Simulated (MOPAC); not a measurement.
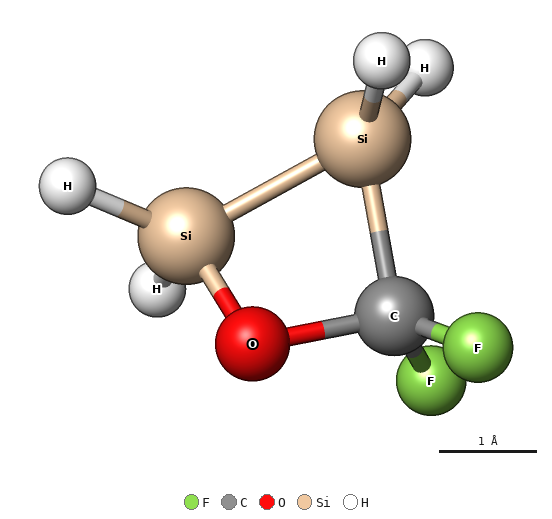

**Figure 1.** The structure as given in the input (ball-and-stick view, seen at a tilt).

Run report: CH$_{4}$F$_{2}$OSi$_{2}$, geometry relaxation (part 1 of 2)

The run: geometry relaxation of CH$_{4}$F$_{2}$OSi$_{2}$. Method and program: AM1, closed shell, COSMO solvent dmso (MOPAC 23.2.5).

The atoms were displaced at random from an optimised geometry.

**Log**
```
MOPAC v23.2.5
AM1 CALCULATION RESULTS

 *  AM1        - The AM1 Hamiltonian to be used
 *  EPS=46.8   - USE COSMO IMPLICIT SOLVATION MODEL
 *  BFGS       - USE THE BFGS GEOMETRY OPTIMIZER
 *  THREADS=1  - MULTI-THREADING NOT USED
 *  CYCLES=    - DO A MAXIMUM OF 300 STEPS
 *  GNORM      - EXIT WHEN GRADIENT NORM DROPS BELOW 0.100
 *  AUX        - OUTPUT AUXILIARY INFORMATION
AM1 GNORM=0.1 CYCLES=300 BFGS EPS=46.8 AUX(PRECISION=9) THREADS=1
 CH4F2OSi2

   ATOM   CHEMICAL          X               Y               Z
  NUMBER   SYMBOL      (ANGSTROMS)     (ANGSTROMS)     (ANGSTROMS)

     1       F         -2.22446000  *  -0.54014800  *   0.33742900  *
     2       C         -1.02935300  *  -0.61532900  *   0.08075000  *
     3       F         -0.76335500  *  -1.98111300  *   0.24850800  *
     4       O         -0.53357500  *  -0.11355900  *  -1.28981800  *
     5      Si          0.92854000  *   0.25558700  *  -0.91879700  *
     6      Si          0.08784400  *   0.58072300  *   0.99579500  *
     7       H          1.43220900  *   1.43074100  *  -1.69256100  *
     8       H          1.77529200  *  -0.94944900  *  -1.14459000  *
     9       H          0.85564100  *   0.03128200  *   2.23665300  *
    10       H         -0.55781600  *   1.96612400  *   1.31839100  *

          CARTESIAN COORDINATES

    NO.       ATOM           X           Y           Z

     1         F         -2.2245     -0.5401      0.3374
     2         C         -1.0294     -0.6153      0.0808
     3         F         -0.7634     -1.9811      0.2485
     4         O         -0.5336     -0.1136     -1.2898
     5        Si          0.9285      0.2556     -0.9188
     6        Si          0.0878      0.5807      0.9958
     7         H          1.4322      1.4307     -1.6926
     8         H          1.7753     -0.9494     -1.1446
     9         H          0.8556      0.0313      2.2367
    10         H         -0.5578      1.9661      1.3184

           Empirical Formula: C H4 O F2 Si2  =    10 atoms

      MOLECULAR POINT GROUP   :   C1

      RHF CALCULATION, NO. OF DOUBLY OCCUPIED LEVELS = 18

          Geometry optimization using BFGS
 CYCLE:     1 TIME:   0.008 TIME LEFT:  2.00D  GRAD.:   139.058 HEAT: -114.3594
 CYCLE:     2 TIME:   0.016 TIME LEFT:  2.00D  GRAD.:   142.878 HEAT: -118.2178
 CYCLE:     3 TIME:   0.008 TIME LEFT:  2.00D  GRAD.:    67.512 HEAT: -126.7915
 CYCLE:     4 TIME:   0.008 TIME LEFT:  2.00D  GRAD.:    43.389 HEAT: -129.5300
 CYCLE:     5 TIME:   0.008 TIME LEFT:  2.00D  GRAD.:    31.473 HEAT: -131.2201
 CYCLE:     6 TIME:   0.016 TIME LEFT:  2.00D  GRAD.:    40.312 HEAT: -132.2209
 CYCLE:     7 TIME:   0.008 TIME LEFT:  2.00D  GRAD.:    33.992 HEAT: -133.3372
 CYCLE:     8 TIME:   0.008 TIME LEFT:  2.00D  GRAD.:    33.284 HEAT: -134.4921
 CYCLE:     9 TIME:   0.016 TIME LEFT:  2.00D  GRAD.:    25.599 HEAT: -135.6771
 CYCLE:    10 TIME:   0.008 TIME LEFT:  2.00D  GRAD.:    16.779 HEAT: -136.2573
 CYCLE:    11 TIME:   0.008 TIME LEFT:  2.00D  GRAD.:    14.981 HEAT: -136.7515
 CYCLE:    12 TIME:   0.008 TIME LEFT:  2.00D  GRAD.:    15.407 HEAT: -137.0538
 CYCLE:    13 TIME:   0.008 TIME LEFT:  2.00D  GRAD.:    13.964 HEAT: -137.4388
 CYCLE:    14 TIME:   0.008 TIME LEFT:  2.00D  GRAD.:    14.409 HEAT: -137.6851
 CYCLE:    15 TIME:   0.008 TIME LEFT:  2.00D  GRAD.:    14.325 HEAT: -137.9495
 CYCLE:    16 TIME:   0.008 TIME LEFT:  2.00D  GRAD.:    12.376 HEAT: -138.0945
 CYCLE:    17 TIME:   0.016 TIME LEFT:  2.00D  GRAD.:     8.914 HEAT: -138.2737
 CYCLE:    18 TIME:   0.008 TIME LEFT:  2.00D  GRAD.:     7.178 HEAT: -138.3566
 CYCLE:    19 TIME:   0.008 TIME LEFT:  2.00D  GRAD.:     7.272 HEAT: -138.4323
 CYCLE:    20 TIME:   0.008 TIME LEFT:  2.00D  GRAD.:     4.439 HEAT: -138.4941
 CYCLE:    21 TIME:   0.008 TIME LEFT:  2.00D  GRAD.:     4.805 HEAT: -138.5703
 CYCLE:    22 TIME:   0.008 TIME LEFT:  2.00D  GRAD.:     2.475 HEAT: -138.5981
 CYCLE:    23 TIME:   0.008 TIME LEFT:  2.00D  GRAD.:     1.991 HEAT: -138.6036
 CYCLE:    24 TIME:   0.008 TIME LEFT:  2.00D  GRAD.:     1.692 HEAT: -138.6111
 CYCLE:    25 TIME:   0.008 TIME LEFT:  2.00D  GRAD.:     1.651 HEAT: -138.6139
 CYCLE:    26 TIME:   0.008 TIME LEFT:  2.00D  GRAD.:     1.347 HEAT: -138.6159
 CYCLE:    27 TIME:   0.008 TIME LEFT:  2.00D  GRAD.:     0.960 HEAT: -138.6169
 CYCLE:    28 TIME:   0.008 TIME LEFT:  2.00D  GRAD.:     0.776 HEAT: -138.6181
 CYCLE:    29 TIME:   0.008 TIME LEFT:  2.00D  GRAD.:     0.890 HEAT: -138.6187
 CYCLE:    30 TIME:   0.008 TIME LEFT:  2.00D  GRAD.:     0.984 HEAT: -138.6206
 CYCLE:    31 TIME:   0.008 TIME LEFT:  2.00D  GRAD.:     0.816 HEAT: -138.6213
 CYCLE:    32 TIME:   0.016 TIME LEFT:  2.00D  GRAD.:     0.665 HEAT: -138.6231

                    NO POINT LOWER IN ENERGY THAN THE STARTING POINT
                    COULD BE FOUND IN THE LINE MINIMIZATION
 CYCLE:    33 TIME:   0.016 TIME LEFT:  2.00D  GRAD.:     0.663 HEAT: -138.6231

                    NO POINT LOWER IN ENERGY THAN THE STARTING POINT
                    COULD BE FOUND IN THE LINE MINIMIZATION

                    SINCE COS WAS JUST RESET,THE SEARCH IS BEING ENDED

 -------------------------------------------------------------------------------
 AM1 GNORM=0.1 CYCLES=300 BFGS EPS=46.8 AUX(PRECISION=9) THREADS=1
 CH4F2OSi2

     THE LINE MINIMIZATION FAILED TWICE IN A ROW.   TAKE CARE!
     SCF FIELD WAS ACHIEVED

                              AM1 CALCULATION

          FINAL HEAT OF FORMATION =       -138.62310 KCAL/MOL =    -579.99904 KJ/MOL
          VAN DER WAALS AREA      =        145.37 SQUARE ANGSTROMS

          DIELECTRIC ENERGY       =         -0.37908 EV
          COSMO AREA              =        145.37 SQUARE ANGSTROMS
          COSMO VOLUME            =        145.33 CUBIC ANGSTROMS

          GRADIENT NORM           =          0.66343          =       0.20979 PER ATOM
          IONIZATION POTENTIAL    =         10.295701 EV
          HOMO LUMO ENERGIES (EV) =        -10.296 -1.584
          NO. OF FILLED LEVELS    =         18
          MOLECULAR WEIGHT        =        126.2098         POINT GROUP:  Cs

          MOLECULAR DIMENSIONS (Angstroms)

            Atom       Atom       Distance
            H     8    F     1     4.72770
            H     7    H     9     4.42213
            F     3    H    10     3.84966

          SCF CALCULATIONS        =         55

          WALL-CLOCK TIME         =      0.391 SECONDS
          COMPUTATION TIME        =      0.388 SECONDS

   ATOM   CHEMICAL          X               Y               Z
  NUMBER   SYMBOL      (ANGSTROMS)     (ANGSTROMS)     (ANGSTROMS)

     1       F         -2.30824226  *  -0.04871366  *   0.00512525  *
     2       C         -1.03483294  *  -0.54456454  *   0.11631887  *
     3       F         -1.24203261  *  -1.84914111  *   0.48364469  *
     4       O         -0.53507107  *  -0.59460524  *  -1.18410189  *
     5      Si          1.02787462  *   0.34441494  *  -1.15280007  *
     6      Si          0.21906755  *   0.47264668  *   1.14956244  *
     7       H          0.94575353  *   1.52202027  *  -2.00248180  *
     8       H          2.15956349  *  -0.51260870  *  -1.46953452  *
     9       H          0.86953522  *  -0.30795756  *   2.19838915  *
    10       H         -0.33852387  *   1.72119914  *   1.66184621  *

                             CARTESIAN COORDINATES

   1    F       -2.308242256    -0.048713661     0.005125250
   2    C       -1.034832939    -0.544564544     0.116318873
   3    F       -1.242032609    -1.849141106     0.483644693
   4    O       -0.535071072    -0.594605242    -1.184101892
   5   Si        1.027874616     0.344414943    -1.152800070
   6   Si        0.219067549     0.472646682     1.149562441
   7    H        0.945753529     1.522020270    -2.002481804
   8    H        2.159563494    -0.512608697    -1.469534515
   9    H        0.869535223    -0.307957559     2.198389149
  10    H       -0.338523866     1.721199141     1.661846205

           Empirical Formula: C H4 O F2 Si2  =    10 atoms

      MOLECULAR POINT GROUP   :   Cs

                  EIGENVALUES
 -50.85057 -48.18627 -37.47592 -25.57014 -19.63280 -19.04073 -18.86795 -15.95696
 -14.98740 -14.97490 -14.47449 -14.28355 -14.18254 -13.92663 -12.63858 -11.84521
 -11.47948 -10.29570  -1.58433  -0.17337   0.39244   1.17267   1.43724   1.49263
   1.56396   3.74531   3.76457   4.34057

              NET ATOMIC CHARGES AND DIPOLE CONTRIBUTIONS

  ATOM NO.   TYPE          CHARGE      No. of ELECS.   s-Pop       p-Pop
    1          F          -0.183536        7.1835     1.92069     5.26284
    2          C           0.123445        3.8766     1.28286     2.59369
    3          F          -0.183553        7.1836     1.92069     5.26286
    4          O          -0.544875        6.5449     1.87934     4.66554
    5         Si           0.817525        3.1825     0.88995     2.29253
    6         Si           0.504105        3.4959     0.92812     2.56777
    7          H          -0.155224        1.1552     1.15522
    8          H          -0.154753        1.1548     1.15475
    9          H          -0.111265        1.1113     1.11126
   10          H          -0.111869        1.1119     1.11187
 DIPOLE           X         Y         Z       TOTAL
 POINT-CHG.     5.890     3.889     1.511     7.218
 HYBRID        -1.270    -0.786    -0.129     1.499
 SUM            4.620     3.103     1.382     5.734

          ATOMIC ORBITAL ELECTRON POPULATIONS

     Atom    s        px        py        pz
    1  F   1.92069   1.42010   1.88536   1.95738
    2  C   1.28286   0.86112   0.81951   0.91306
    3  F   1.92069   1.94917   1.39980   1.91389
    4  O   1.87934   1.54630   1.80475   1.31449
    5 Si   0.88995   0.65465   0.76074   0.87713
    6 Si   0.92812   0.77604   0.81649   0.97524
    7  H   1.15522
    8  H   1.15475
    9  H   1.11126
   10  H   1.11187

 *                    *
 * JOB ENDED NORMALLY *
 *                    *

 TOTAL JOB TIME:             0.39 SECONDS

 == MOPAC DONE ==
```

**Trajectory as extended XYZ (Å, eV, eV/Å), 33 frames, from step=0 to step=32**
```
10
Properties=species:S:1:pos:R:3:forces:R:3 step=0 energy=-4.95909
F    -2.2712   -0.4624    0.3465   -0.8723  -0.3948  -1.0460
C    -0.9790   -0.6276    0.0085    1.7671   0.3829   1.1565
F    -0.6534   -1.9615    0.1385   -0.8072   0.7048  -0.4217
O    -0.6188   -0.2236   -1.3003   -3.6321  -1.6517   0.2542
Si    1.0027    0.3017   -1.0288    2.1940   0.6972  -0.1664
Si    0.1090    0.6298    1.0686    0.0533  -0.2843   0.8819
H     1.4275    1.4190   -1.6858    0.5268   1.4159  -1.1773
H     1.7920   -0.8394   -1.0787    1.0490  -1.0016  -0.1130
H     0.8028    0.0760    2.2000    0.0128  -0.1700   0.4821
H    -0.5096    1.9092    1.2814   -0.2914   0.3016   0.1496
10
Properties=species:S:1:pos:R:3:forces:R:3 step=1 energy=-5.12641
F    -2.2863   -0.4682    0.3149   -1.3431   1.9682  -0.3620
C    -0.9581   -0.6254    0.0402   -0.5812   1.9380   0.0338
F    -1.0522   -1.9510    0.0761    1.4292  -3.7219   0.0469
O    -0.6631   -0.2843   -1.2971   -0.4578  -0.1303   0.7608
Si    1.0337    0.3218   -1.0695    0.8895  -2.1029   0.2004
Si    0.1143    0.6354    1.0983    0.0710  -0.5252  -0.3396
H     1.4532    1.4459   -1.7191    0.5081   1.3015  -1.1843
H     1.8591   -0.9762   -1.0865   -0.4132   1.2145  -0.1328
H     0.7899    0.0737    2.2066    0.2569  -0.3037   0.8185
H    -0.5177    1.9045    1.2880   -0.3594   0.3618   0.1582
10
Properties=species:S:1:pos:R:3:forces:R:3 step=2 energy=-5.49820
F    -2.2952   -0.3808    0.2804    0.5891  -0.3195  -0.3388
C    -0.9515   -0.6114    0.0810   -0.7840   0.1027  -1.2023
F    -0.8064   -1.9752    0.0485   -0.4053  -0.2092   0.9200
O    -0.6858   -0.3151   -1.2864    0.5945   0.7417   1.1115
Si    1.0490    0.3102   -1.0733    0.3591  -0.9166  -0.5026
Si    0.1182    0.6218    1.1065   -0.0752   0.0074   0.0475
H     1.4914    1.4884   -1.7715   -0.0311   0.0391  -0.4104
H     1.8933   -0.9508   -1.1284   -0.3504   0.9613  -0.0847
H     0.7976    0.0456    2.2378    0.0310  -0.0748   0.4037
H    -0.5520    1.9202    1.3118    0.0724  -0.3323   0.0561
10
Properties=species:S:1:pos:R:3:forces:R:3 step=3 energy=-5.61695
F    -2.2943   -0.3778    0.2703    0.2941  -0.0706  -0.3369
C    -0.9537   -0.6086    0.0597   -0.9386  -0.2412   0.1203
F    -0.8615   -1.9812    0.0831   -0.1808  -0.0107   0.5765
O    -0.6850   -0.3095   -1.2769    0.6170   0.5178   0.0925
Si    1.0502    0.3007   -1.0851   -0.1432   0.6698  -0.4561
Si    0.1171    0.6187    1.1060    0.0675  -0.0487   0.1833
H     1.4962    1.4951   -1.7852   -0.1681  -0.1413  -0.2728
H     1.8849   -0.8569   -1.1463    0.4468  -0.3167  -0.1359
H     0.8010    0.0372    2.2500   -0.0960   0.0198   0.1887
H    -0.5556    1.9180    1.3191    0.1013  -0.3783   0.0405
10
Properties=species:S:1:pos:R:3:forces:R:3 step=4 energy=-5.69024
F    -2.2930   -0.3668    0.2562   -0.1162   0.0142  -0.3128
C    -0.9607   -0.6091    0.0545   -0.4151  -0.4108   0.5915
F    -0.8861   -1.9876    0.1511   -0.0995   0.6291   0.0393
O    -0.6791   -0.2941   -1.2719    0.3313  -0.0774  -0.0238
Si    1.0497    0.3058   -1.1202    0.0439   0.1322   0.1129
Si    0.1199    0.6161    1.1078    0.3014  -0.3225  -0.0191
H     1.4875    1.4931   -1.7990   -0.0893   0.1314  -0.4354
H     1.9097   -0.8608   -1.1916    0.1693   0.0181  -0.1178
H     0.7968    0.0361    2.2621   -0.1177   0.0340   0.1031
H    -0.5475    1.9003    1.3264   -0.0081  -0.1483   0.0620
10
Properties=species:S:1:pos:R:3:forces:R:3 step=5 energy=-5.73364
F    -2.2945   -0.3451    0.2292   -0.5320   0.1931  -0.0649
C    -0.9675   -0.6130    0.0858    0.0461   0.1318  -0.6858
F    -0.9407   -1.9848    0.2052    0.1286   0.4436  -0.1408
O    -0.6750   -0.2887   -1.2664    0.2658  -0.5549   1.0255
Si    1.0528    0.3097   -1.1401   -0.1842   0.2165   0.2648
Si    0.1381    0.6024    1.1108    0.1869  -0.2282  -0.1849
H     1.4774    1.4985   -1.8321   -0.1483   0.1212  -0.3657
H     1.9398   -0.8212   -1.2678    0.2151  -0.1331  -0.0814
H     0.7848    0.0380    2.2782    0.0011  -0.0531   0.2054
H    -0.5434    1.8785    1.3426    0.0209  -0.1370   0.0278
10
Properties=species:S:1:pos:R:3:forces:R:3 step=6 energy=-5.78205
F    -2.2998   -0.3040    0.1894   -0.4905   0.0821   0.1150
C    -0.9747   -0.6161    0.0825   -0.0791   0.5960   0.4134
F    -0.9730   -1.9749    0.2611    0.0820   0.1032  -0.3039
O    -0.6706   -0.2976   -1.2400    0.6495  -0.5256  -0.2258
Si    1.0574    0.3183   -1.1506    0.2654  -0.0779  -0.0043
Si    0.1685    0.5782    1.1137   -0.0648  -0.0673  -0.1506
H     1.4585    1.5109   -1.8903   -0.2974  -0.1188  -0.1178
H     1.9985   -0.8002   -1.3894   -0.2600   0.3214   0.0967
H     0.7700    0.0332    2.3090    0.0830  -0.1261   0.2119
H    -0.5374    1.8450    1.3680    0.1119  -0.1869  -0.0346
10
Properties=species:S:1:pos:R:3:forces:R:3 step=7 energy=-5.83213
F    -2.3062   -0.2844    0.1779   -0.2850  -0.0048   0.1950
C    -0.9785   -0.6070    0.1039   -0.0731   0.6801  -0.2551
F    -0.9714   -1.9652    0.2409   -0.0581  -0.2349   0.0692
O    -0.6605   -0.3243   -1.2291    0.7513  -0.1996  -0.1640
Si    1.0612    0.3264   -1.1603   -0.2527   0.0881   0.1841
Si    0.1756    0.5648    1.1115    0.3116  -0.4837   0.2984
H     1.4171    1.5108   -1.9243   -0.2707  -0.0167  -0.1316
H     2.0094   -0.7471   -1.4009    0.0451  -0.0636   0.0189
H     0.7728    0.0070    2.3398   -0.1026   0.0690  -0.2543
H    -0.5150    1.8135    1.3713   -0.0659   0.1662   0.0396
10
Properties=species:S:1:pos:R:3:forces:R:3 step=8 energy=-5.88352
F    -2.3161   -0.2541    0.1715    0.0803   0.0728   0.1043
C    -0.9872   -0.5866    0.1146   -0.2093  -0.3034  -0.4276
F    -1.0185   -1.9578    0.2457   -0.0200   0.2946   0.1935
O    -0.6348   -0.3591   -1.2203    0.4283   0.0013  -0.0843
Si    1.0619    0.3394   -1.1520   -0.2421   0.2280  -0.0849
Si    0.2130    0.5189    1.1153   -0.1755   0.1660   0.4385
H     1.3343    1.5088   -1.9800   -0.2387  -0.0406   0.0115
H     2.0333   -0.6879   -1.4278    0.2006  -0.2412  -0.0065
H     0.7619   -0.0103    2.3624    0.0402  -0.0802  -0.1157
H    -0.4955    1.7809    1.3881    0.1360  -0.0972  -0.0289
10
Properties=species:S:1:pos:R:3:forces:R:3 step=9 energy=-5.90868
F    -2.3202   -0.2279    0.1677    0.2719   0.0294  -0.0237
C    -0.9946   -0.5820    0.1113   -0.1442  -0.1613  -0.2052
F    -1.0428   -1.9474    0.2702   -0.0355   0.2078   0.1076
O    -0.6169   -0.3738   -1.2179    0.0799  -0.1058  -0.1007
Si    1.0607    0.3468   -1.1531    0.0427   0.0712  -0.1585
Si    0.2252    0.5003    1.1217   -0.1566   0.0890   0.3499
H     1.2781    1.5074   -2.0121   -0.2006  -0.0463   0.0793
H     2.0561   -0.6698   -1.4542    0.0332  -0.0574   0.0463
H     0.7587   -0.0292    2.3734    0.0669  -0.1135  -0.1112
H    -0.4713    1.7560    1.3942    0.0425   0.0867   0.0163
10
Properties=species:S:1:pos:R:3:forces:R:3 step=10 energy=-5.93011
F    -2.3220   -0.2011    0.1664    0.3935   0.0134  -0.1941
C    -1.0016   -0.5775    0.1006   -0.0516  -0.0286   0.1379
F    -1.0711   -1.9359    0.2905   -0.0262   0.0989   0.0242
O    -0.6000   -0.3935   -1.2212   -0.2064  -0.1595  -0.1221
Si    1.0597    0.3533   -1.1619    0.0393  -0.0752   0.0882
Si    0.2289    0.4841    1.1334   -0.1495   0.1071   0.0388
H     1.2110    1.5043   -2.0336   -0.1078   0.0556   0.0184
H     2.0699   -0.6576   -1.4426    0.0150   0.0058   0.0156
H     0.7621   -0.0615    2.3734    0.0826  -0.1375  -0.0613
H    -0.4501    1.7464    1.4037    0.0111   0.1200   0.0544
10
Properties=species:S:1:pos:R:3:forces:R:3 step=11 energy=-5.94321
F    -2.3215   -0.1781    0.1568    0.3944   0.0118  -0.2458
C    -1.0064   -0.5738    0.0970   -0.0176  -0.0107   0.1483
F    -1.0975   -1.9275    0.3083    0.0040   0.0994  -0.0232
O    -0.5905   -0.4125   -1.2246   -0.2670  -0.1668   0.0536
Si    1.0597    0.3565   -1.1571    0.0279  -0.0978   0.0258
Si    0.2248    0.4767    1.1423   -0.0560   0.0137  -0.0100
H     1.1571    1.5045   -2.0492   -0.0506  -0.0194   0.0958
H     2.0832   -0.6492   -1.4337   -0.0390   0.0925   0.0163
H     0.7696   -0.0996    2.3706    0.0266  -0.0719  -0.1489
H    -0.4336    1.7446    1.4189   -0.0228   0.1491   0.0882
```
